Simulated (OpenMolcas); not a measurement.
**Geometry relaxation of CuF (part 1 of 3)**

System: CuF.
Method: CASSCF/ANO-S-VDZ (OpenMolcas 26.06).

The geometry comes from this level: PBE0-D4/def2-TZVP.

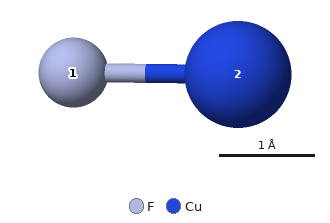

Figure 1. The starting structure (ball-and-stick view, seen at a tilt; atoms are numbered from 1 in the order of the input). Sticks mark near contacts.

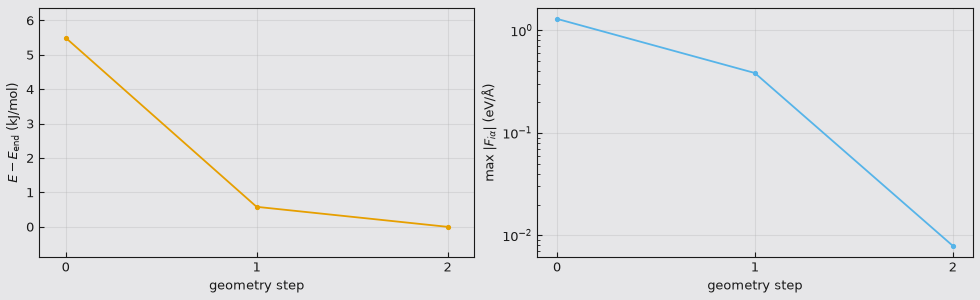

Figure 2. Progress of the relaxation, step by step (steps are counted from 0).

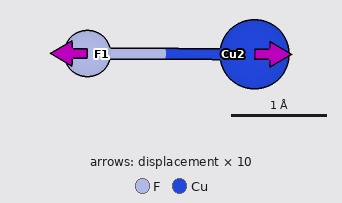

Figure 3. The starting structure with the displacements as pink arrows, magnified 10 times (ball-and-stick view, seen on its broad side). The two geometries are laid on each other by the best rigid fit. Over 2 geometry steps the energy falls by 5.50 kJ/mol. Largest force component: 1.3 eV/Å at the start, 0.0079 eV/Å at the end. The largest moves after the best rigid fit, 0.040 Å, are those of F1 and Cu2. By element the largest moves are F 0.040 Å, Cu 0.040 Å. Among the contacts that change: F1–Cu2 1.765 → 1.845 Å. (Atoms are counted from 1 in the order of the input.)

These pictures come from the run below.

Input file
```
* CuF CASSCF
>>> EXPORT MOLCAS_PRINT=2
&gateway
coord
2
bohr
F      1.41920322    -0.50822294     0.71257793
Cu    -1.41920322     0.50822294    -0.71257793
basis = ANO-S-VDZ
group = NoSym
ricd
>>> COPY $CurrDir/step2.RasOrb $Project.RasOrb
>>> EXPORT MOLCAS_MAXITER=40
>>> Do While
&seward
&rasscf
fileorb = $Project.RasOrb
spin = 1
nactel = 8 0 0
inactive = 15
ras2 = 7
orblisting = Nothing
&slapaf
>>> EndDo
```

Launch command:
```bash
export MOLCAS_MEM=1860
pymolcas step3.input > step3.log
```

Output
```
--- Start Module: gateway ---

                                              &GATEWAY

                       available to each process: 1.9 GB of memory, 1 thread

++    Symmetry information:
      ---------------------

                    Character Table for C1

                             E
                    a        1  x, y, xy, Rz, z, xz, Ry, yz, Rx, I
--

++    Basis set information:
      ----------------------

      Basis set label: F.ANO-S...3S2P.

      Electronic valence basis set:
      ------------------
      Associated Effective Charge   9.000000 au
      Associated Actual Charge      9.000000 au
      Nuclear Model: Point charge

      Shell  nPrim  nBasis  Cartesian Spherical Contaminant
         s      10       3        X
         p       6       2        X

      Basis set label: CU.ANO-S...5S4P2D.

      Electronic valence basis set:
      ------------------
      Associated Effective Charge  29.000000 au
      Associated Actual Charge     29.000000 au
      Nuclear Model: Point charge

      Shell  nPrim  nBasis  Cartesian Spherical Contaminant
         s      17       5        X
         p      12       4        X
         d       9       2                 X
--

++    Molecular structure info:
      -------------------------

                    ************************************************
                    **** Cartesian Coordinates / bohr, angstrom ****
                    ************************************************

     Center  Label                x              y              z                     x              y              z
        1      F1               1.419203      -0.508223       0.712578              0.751010      -0.268940       0.377080
        2      CU2             -1.419203       0.508223      -0.712578             -0.751010       0.268940      -0.377080
--

            Nuclear Potential Energy             78.26594484 au

--- Stop Module: gateway /rc=_RC_ALL_IS_WELL_ ---

>>> COPY step2.RasOrb step3.RasOrb

>>> EXPORT MOLCAS_MAXITER = 40

--- Start Module: seward ---

                                              &SEWARD

                       available to each process: 1.9 GB of memory, 1 thread

               SEWARD will generate:
                  Multipole Moment integrals up to order  2
                  Kinetic Energy integrals
                  Nuclear Attraction integrals (point charge)
                  One-Electron Hamiltonian integrals
                  Velocity integrals
                  Orbital angular momentum around ( -0.7610   0.2725  -0.3821 )
                  Velocity quadrupole around ( -0.7610   0.2725  -0.3821 )
                  RI decomposed two-electron repulsion integrals stored Cholesky style
                   - acCD auxiliary basis
                   - CD Threshold:   1.00E-04

                   Integrals are discarded if absolute value <: 1.00E-14
                   Integral cutoff threshold is set to       <: 1.00E-16

            Nuclear Potential Energy             78.26594484 au

      Basis set specifications :
      Symmetry species         a
      Basis functions           36

--- Stop Module: seward /rc=_RC_ALL_IS_WELL_ ---

--- Start Module: rasscf ---

                                              &RASSCF

                       available to each process: 1.9 GB of memory, 1 thread

      Header of the ONEINT file:
      --------------------------

      OrdInt status: non-squared

      Cartesian coordinates in angstrom:
      -----------------------------------------------------
      No.  Label        X            Y            Z
      -----------------------------------------------------
       1   F1         0.75101000  -0.26894000   0.37708000
       2   CU2       -0.75101000   0.26894000  -0.37708000
      -----------------------------------------------------
      Nuclear repulsion energy =   78.26594484

++    Wave function specifications:
      -----------------------------

      Number of closed shell electrons          30
      Number of electrons in active shells       8
      Max number of holes in RAS1 space          0
      Max nr of electrons in RAS3 space          0
      Number of inactive orbitals               15
      Number of active orbitals                  7
      Number of secondary orbitals              14
      Spin quantum number                      0.0
      State symmetry                             1
--

++    Orbital specifications:
      -----------------------

      Symmetry species                           1
                                                 a
      Frozen orbitals                            0
      Inactive orbitals                         15
      Active orbitals                            7
      RAS1 orbitals                              0
      RAS2 orbitals                              7
      RAS3 orbitals                              0
      Secondary orbitals                        14
      Deleted orbitals                           0
      Number of basis functions                 36
--

++    CI expansion specifications:
      ----------------------------

      Number of CSFs                           490
      Number of spin combinations              630
      Number of determinants                  1225
      Number of root(s) required                 1
      Root chosen for geometry opt.              1
      CI root used                               1

      highest root included in the CI            1
      max. size of the explicit Hamiltonian    200
--

++    Optimization specifications:
      ----------------------------

      RASSCF algorithm: LK RI/DF
      Maximum number of macro iterations       200
      Maximum number of SX iterations          100
      Threshold for RASSCF energy            1.000E-08
      Threshold for max MO rotation          1.000E-01
      Threshold for max BLB element          1.000E-04
      Level shift parameter                  5.000E-01
      Make Quasi-Newton update
--

      The MO-coefficients are taken from the file:
      step3.RasOrb
      Title: RASSCF average (pseudo-natural) orbitals

      Total molecular charge    0.00

      ************************************************************************************************************************
      *                                            Wave function control section                                             *
      ************************************************************************************************************************

                                         RASSCF iterations: Energy and convergence statistics
                                         ----------------------------------------------------

          iter iter root      energy       change     param      element    value   shift minimum  type update hh:mm:ss
 Nr of preliminary CI iterations:   4
      Total energies have been shifted. Add                -1000.00 au
        1   1   58    1  -738.47167598    0.00E+00  -2.48E-01*  12  30 1 -9.09E-02*  0.00   0.00    SX    NO    0:00:00
        2   4   43    1  -738.50992447   -3.82E-02* -1.49E-01*  12  30 1  5.36E-02*  0.00   0.00    SX    NO    0:00:00
        3   3   28    1  -738.51945828   -9.53E-03*  9.26E-02   12  30 1 -5.49E-02*  0.00   0.00    SX    NO    0:00:00
        4   4   22    1  -738.52406963   -4.61E-03* -6.25E-02   12  30 1  2.75E-02*  0.00   0.00    SX    NO    0:00:00
        5   3   21    1  -738.52587864   -1.81E-03* -7.40E-02   12  30 1 -2.68E-02*  0.00   2.50    LS   YES    0:00:00
        6   4   24    1  -738.52536092    5.18E-04* -1.60E-02   12  30 1 -6.23E-02*  0.00   0.32    QN   YES    0:00:00
        7   4   22    1  -738.52754109   -2.18E-03* -5.11E-02   12  30 1 -2.45E-02*  0.00   1.53    QN   YES    0:00:00
        8   4   22    1  -738.52944212   -1.90E-03* -4.70E-02   19  36 1 -1.54E-02*  0.00   1.29    QN   YES    0:00:00
        9   4   22    1  -738.53054660   -1.10E-03* -3.95E-02   19  36 1 -1.03E-02*  0.00   1.22    QN   YES    0:00:00
       10   4   20    1  -738.53097085   -4.24E-04* -2.43E-02   19  36 1 -4.32E-03*  0.00   1.21    QN   YES    0:00:00
       11   4   19    1  -738.53112593   -1.55E-04*  4.22E-03   16  31 1  2.22E-03*  0.00   1.00    QN   YES    0:00:00
       12   3   18    1  -738.53113212   -6.19E-06* -1.93E-02   12  30 1 -7.62E-03*  0.00   0.98    QN   YES    0:00:00
       13   4   19    1  -738.53111305    1.91E-05* -8.18E-03   16  31 1 -5.55E-03*  0.00   0.38    LS   YES    0:00:00
       14   4   19    1  -738.53113611   -2.31E-05* -4.80E-03   12  30 1 -6.37E-03*  0.00   1.75    QN   YES    0:00:00
       15   3   18    1  -738.53115182   -1.57E-05* -7.05E-03   12  30 1 -4.60E-03*  0.00   2.50    LS   YES    0:00:00
       16   3   18    1  -738.53115423   -2.41E-06* -3.36E-03   12  30 1 -3.50E-03*  0.00   0.59    QN   YES    0:00:00
       17   4   16    1  -738.53116065   -6.42E-06* -4.32E-04   12  30 1 -1.87E-03*  0.00   1.46    SX   YES    0:00:00
       18   3   15    1  -738.53116307   -2.42E-06*  9.07E-04   16  31 1  5.05E-04*  0.00   0.98    QN   YES    0:00:00
       19   3   14    1  -738.53116367   -5.92E-07*  1.17E-03   12  30 1 -4.05E-04*  0.00   1.32    QN   YES    0:00:00
       20   4   12    1  -738.53116385   -1.78E-07* -4.09E-04   12  30 1  5.05E-04*  0.00   0.72    QN   YES    0:00:00
       21   3   12    1  -738.53116387   -2.52E-08* -1.88E-04   12  30 1 -2.76E-04*  0.00   0.54    LS   YES    0:00:00
       22   3   12    1  -738.53116388   -1.03E-08* -8.97E-05   16  31 1 -9.01E-05   0.00   0.62    QN   YES    0:00:00
       23   2   10    1  -738.53116389   -4.97E-09   4.82E-05   10  35 1  3.17E-05   0.00   2.50    QN   YES    0:00:00
      Convergence after 23 iterations
       24   1   10    1  -738.53116389   -1.21E-09   4.82E-05   16  31 1  6.11E-06   0.00   2.50    QN   YES    0:00:00

      ************************************************************************************************************************
                                                      Wave function printout:
                       occupation of active orbitals, and spin coupling of open shells (u,d: Spin up or down)
      ************************************************************************************************************************

      Note: transformation to natural orbitals
      has been made, which may change the order of the CSFs.

      printout of CI-coefficients larger than  0.05 for root  1
      energy=   -1738.531164
      conf/sym  1111111     Coeff  Weight
             1  2222000  -0.98928 0.97868
             3  2220200   0.05072 0.00257
            21  22uud0d  -0.05874 0.00345
            35  2u2udd0   0.05874 0.00345

      Natural orbitals and occupation numbers for root  1
      sym 1:   1.999706   1.986626   1.986626   1.983722   0.016499   0.013411   0.013411

      ************************************************************************************************************************
      *                                                    Final results                                                     *
      ************************************************************************************************************************

++    Final optimization conditions:
      ------------------------------

      Average CI energy                           -1738.53116389
      RASSCF energy for state  1                  -1738.53116389
      Super-CI energy                                -0.00000000
      RASSCF energy change                            0.00000000
      Max change in MO coefficients               5.775E-05
      Max non-diagonal density matrix element     4.822E-05
      Maximum BLB matrix element                  6.110E-06
      (orbital pair  16,  31 in symmetry   1)
      Norm of electronic gradient            1.097E-05
--

      Final state energy(ies):
      ------------------------

::    RASSCF root number  1 Total energy:  -1738.53116389
      Von Neumann Entropy (Root   1) =  0.18507

      Mulliken population analysis for root number:  1
      -----------------------------------------------

++    Molecular charges:
      ------------------

      Mulliken charges per centre
      ---------------------------

                F1      CU2
      Total    9.7910 28.2090

      N-E     -0.7910  0.7910

      Total electronic charge=   38.000000

      Total            charge=   -0.000000
--

      Expectation values of various properties for root number:  1
      -----------------------------------------------------------

++    Molecular properties:
      ---------------------

      Charge (e):
                      =   -0.0000
      Dipole Moment (debye):
      Origin of the operator (angstrom)=   -0.4027    0.1442   -0.2022
                   X= -5.8445E+00               Y=  2.0929E+00               Z= -2.9345E+00           Total=  6.8665E+00
      Quadrupole Moment (debye*angstrom):
      Origin of the operator (angstrom)=   -0.4027    0.1442   -0.2022
                  XX= -1.9888E+01              XY=  1.3664E+00              XZ= -1.9158E+00              YY= -1.6562E+01
                  YZ=  6.8605E-01              ZZ= -1.7034E+01
      In traceless form (debye*angstrom)
                  XX= -3.0900E+00              XY=  2.0496E+00              XZ= -2.8736E+00              YY=  1.8994E+00
                  YZ=  1.0291E+00              ZZ=  1.1906E+00
--

      LoProp population analysis for root number:  1
      -----------------------------------------------

++    LoProp analysis:
      ----------------

++    Static properties:
      ------------------

      LoProp Charges per center

                   F1       CU2
      Nuclear      9.0000  29.0000
      Electronic  -9.8376 -28.1624

      Total       -0.8376   0.8376
--

      Natural Bond Order analysis for root number:  1

++    Natural Bond Order analysis
      ---------------------------
      Based on LoProp computed density
      -------------------------------------------------------------------------------------
      Atom A       Atom B       Bond Order
      -------------------------------------------------------------------------------------
      NBO located      0.903 non-bonded electrons on atom F1
      NBO located      1.000 non-bonded electrons on atom F1
      NBO located      1.019 non-bonded electrons on atom F1
      NBO located      1.014 non-bonded electrons on atom F1
      NBO located      1.017 non-bonded electrons on atom CU2
      NBO located      1.008 non-bonded electrons on atom CU2
      NBO located      0.994 non-bonded electrons on atom CU2
      NBO located      1.003 non-bonded electrons on atom CU2
      NBO located      0.997 non-bonded electrons on atom CU2
      NBO located      0.999 non-bonded electrons on atom CU2
      NBO located      0.999 non-bonded electrons on atom CU2
      NBO located      1.001 non-bonded electrons on atom CU2
      NBO located      1.000 non-bonded electrons on atom CU2
      NBO located      1.000 non-bonded electrons on atom CU2
      NBO located      1.000 non-bonded electrons on atom CU2
      NBO located      1.000 non-bonded electrons on atom CU2
      NBO located      1.000 non-bonded electrons on atom CU2
      The remaining    2.141 electrons are to be considered as diffuse
--

--

      Average orbitals are written to the RASORB file
      Natural orbitals for root   1 are written to the RASORB.1 file
      Spin density orbitals for root   1 are written to the SPDORB.1 file

--- Stop Module: rasscf /rc=_RC_ALL_IS_WELL_ ---
--- Module rasscf spent 1 second ---

--- Start Module: slapaf ---

                                              &SLAPAF

                       available to each process: 1.9 GB of memory, 1 thread

--- Stop Module: slapaf /rc=_RC_INVOKED_OTHER_MODULE_ ---

--- Start Module: alaska ---

                                              &ALASKA

                       available to each process: 1.9 GB of memory, 1 thread

                     Threshold for contributions to the gradient: 1.000E-07

                    ********************************************
                    * Symmetry Adapted Cartesian Displacements *
                    ********************************************

           Irreducible representation : a
           Basis function(s) of irrep: x, y, xy, Rz, z, xz, Ry, yz, Rx, I

 Basis Label        Type   Center Phase
   1   F1           x         1     1
   2   F1           y         1     1
   3   F1           z         1     1
   4   CU2          x         2     1
   5   CU2          y         2     1
   6   CU2          z         2     1

                     No automatic utilization of translational and rotational invariance of the energy is employed.

 RI-ERI gradients!
```

Run time: the OpenMolcas run behind this (2 atoms in its input) took 10 s on one thread of Arm Neoverse V2. The host was shared with other jobs, which can slow a run.
